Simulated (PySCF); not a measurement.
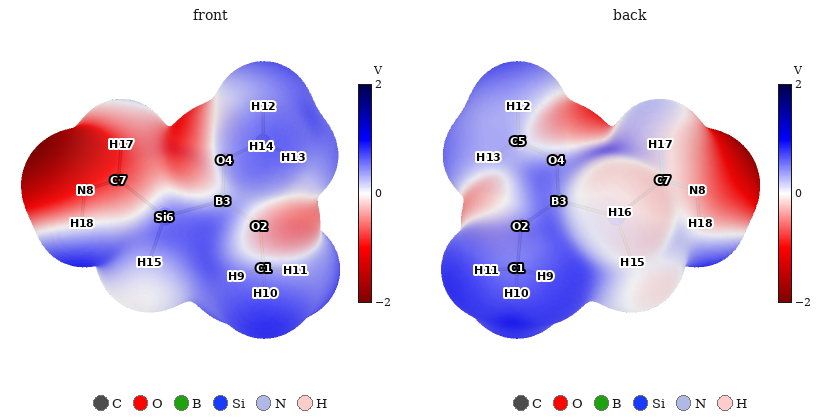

The picture shows: C₃H₁₀BNO₂Si. The molecular electrostatic potential painted on the density surface at 0.001 e/bohr³, seen from the front and from behind; red is negative and blue positive.

Geometry: GFN2-xTB.

The calculation used PBE0/pcSseg-1, SCF density, gas phase, non-relativistic in PySCF.

```xyz
18

C    -1.7972    1.9376   -0.1118
O    -1.6358    0.5480   -0.0440
B    -0.4487   -0.1078   -0.1307
O    -0.4597   -1.4552   -0.0575
C    -1.6255   -2.2344    0.1148
Si    1.3328    0.6950   -0.4078
C     2.7221   -0.5268    0.0518
N     3.6101   -0.4236    0.9389
H    -0.9047    2.4323   -0.5063
H    -2.0080    2.3264    0.8885
H    -2.6478    2.1531   -0.7621
H    -1.5067   -3.1464   -0.4721
H    -2.5121   -1.6905   -0.2137
H    -1.7329   -2.4941    1.1706
H     1.6353    1.9178    0.3712
H     1.6299    1.0869   -1.8008
H     2.7598   -1.4616   -0.5082
H     3.5800    0.4496    1.4676
```

### Describe the electrostatic potential map.

The most negative region (about −1.9 V, or −44 kcal/mol for a unit charge) lies over N8, the most positive (about +0.9 V, or +21 kcal/mol for a unit charge) over C1, H11 and H18. N8 is a likely acceptor of a hydrogen bond.

### What dipole moment does the calculation give?

Its dipole moment is 4.15 D.

Run time: the PBE0/pcSseg-1 NMR shielding run behind this (18 atoms in its input) took 75 s of wall time on one thread of Arm Neoverse N1, with a peak memory of 0.85 GiB. The host was shared with other jobs, which can slow a run.
